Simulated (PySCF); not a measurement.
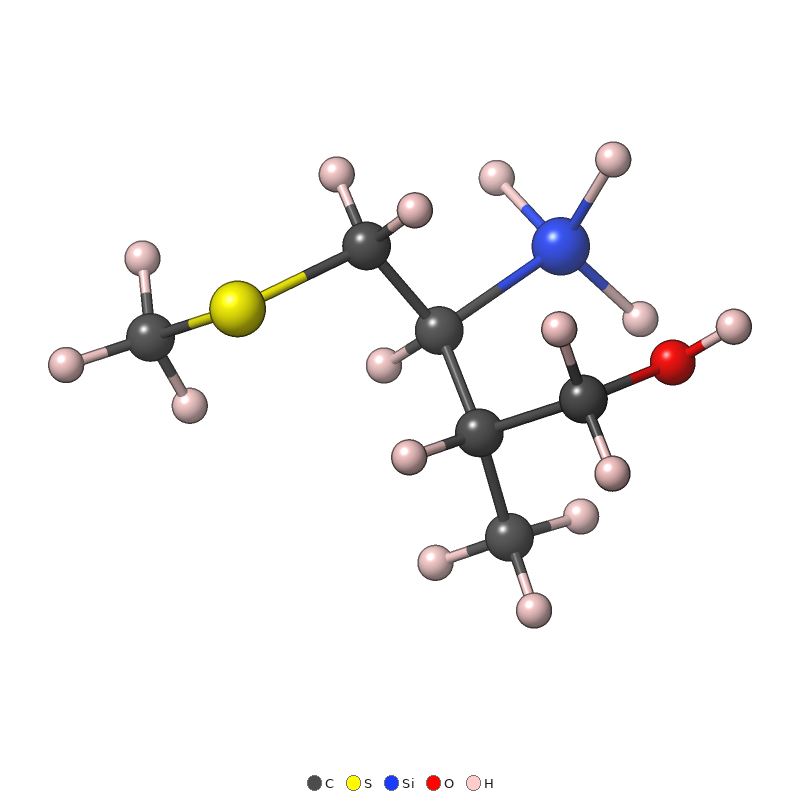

Computed geometry: GFN2-xTB optimisation. No frequency run is at hand to confirm it as a minimum. Level of theory: PBE0/pcSseg-1, gas phase (PySCF 2.14.0).

**Give the HOMO–LUMO gap at this level.**

7.08 eV.

**What is the dipole moment?**

1.39 D.

**What is the HOMO energy (Kohn–Sham orbital)?**

−6.29 eV.

The geometry is semi-empirical. Around Si such bond lengths and angles can be off by a tenth of an ångström or more and by several degrees, and values that hang on the shape move with them.

Run time: the PBE0/pcSseg-1 NMR shielding run behind this (25 atoms in its input) took 65 s (wall time) on one thread of Arm Neoverse V1, with a peak memory of 1.1 GiB. The host was shared, so the time is rough.
